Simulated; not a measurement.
# C₂H₈BFSi (SMILES CB(F)C[SiH3]): what the fields show

```xyz
13

C     1.0084   -0.8209    1.4852
B     0.6655   -0.8000   -0.0392
F     1.6421   -1.1252   -0.8952
C    -0.7152   -0.4192   -0.6423
Si   -0.8368    1.4380   -0.9268
H     0.9374   -1.8580    1.8381
H     0.3223   -0.2292    2.0936
H     2.0346   -0.4996    1.6794
H    -1.5362   -0.6707    0.0364
H    -0.8852   -0.8989   -1.6110
H    -0.6616    2.1684    0.3576
H     0.2139    1.8939   -1.8739
H    -2.1690    1.7866   -1.4871
```

Geometry: PBE0-D4/def2-TZVP.

Computed with RKS PBE0-D4/def2-TZVPP.

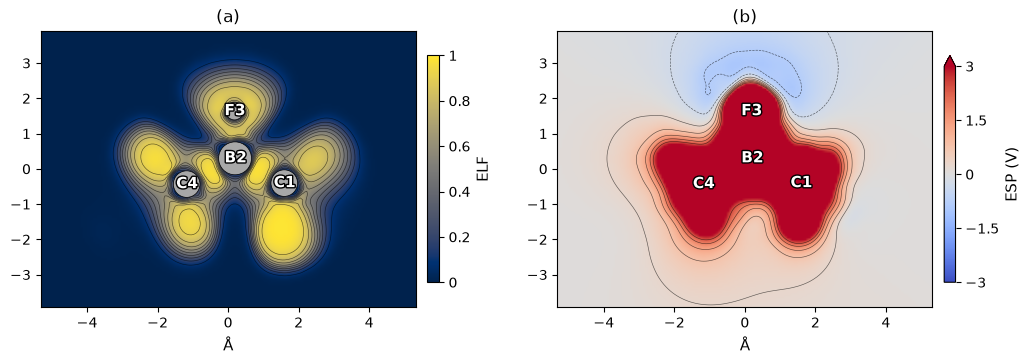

Figure 1. (a) ELF; (b) electrostatic potential on the plane of atoms F3, B2 and C4. Grey discs cover the atomic cores in the ELF map.

Q: What does the map show?

A: Atoms in the plane: C, B and F. B–F (1.34 Å): the ELF peaks at about 0.85 between the atoms (a shared but strongly polarised pair). C–B (1.55 Å): the ELF peaks at about 0.95 between the atoms; a shared electron pair. The ELF also peaks beside F3, away from the bonds: lone-pair regions. In this plane, outside the dense part of the molecule, the potential is most negative (−1.0 V) near F3.

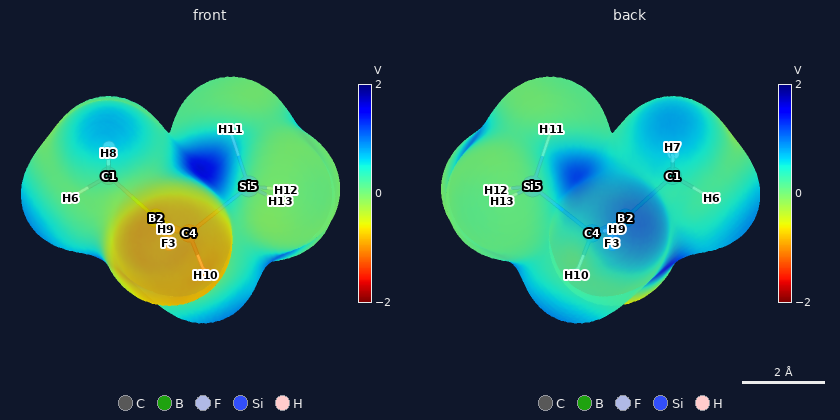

Figure 2. The electrostatic potential painted on the density surface at 0.002 e/bohr³, seen from the front and from behind; red is negative and blue positive.

Q: Where is the surface potential most negative and most positive?

A: The most negative region (about −0.9 V, or −21 kcal/mol for a unit charge) lies over F3, the most positive (about +1.5 V, or +35 kcal/mol for a unit charge) over B2 and Si5.

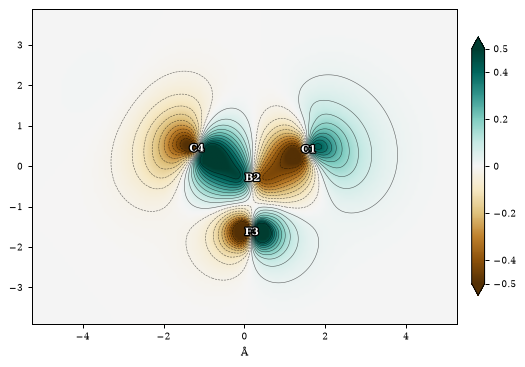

Figure 3. The HOMO on the plane of atoms C1, B2 and C4 (values in Å⁻³ᐟ²; the overall sign is arbitrary).

Q: Describe this orbital and give its energy.

A: Its weight (Hirshfeld) is mainly on C4 (about 25 %), C1 (about 15 %), B2 (about 15 %), F3 (about 15 %), Si5 (about 10 %) and H13 (about 10 %). Its energy is −8.64 eV.

Run time: the PBE0-D4/def2-TZVPP single point behind this (13 atoms in its input) took 1.7 s of wall time on 4 threads of Intel Xeon 6975P-C. Command: `dft run in.yaml --threads 4 --pin off --events-out ev --progress --plain --max-ram 10444MiB`. The host was shared, and the program was a development build.
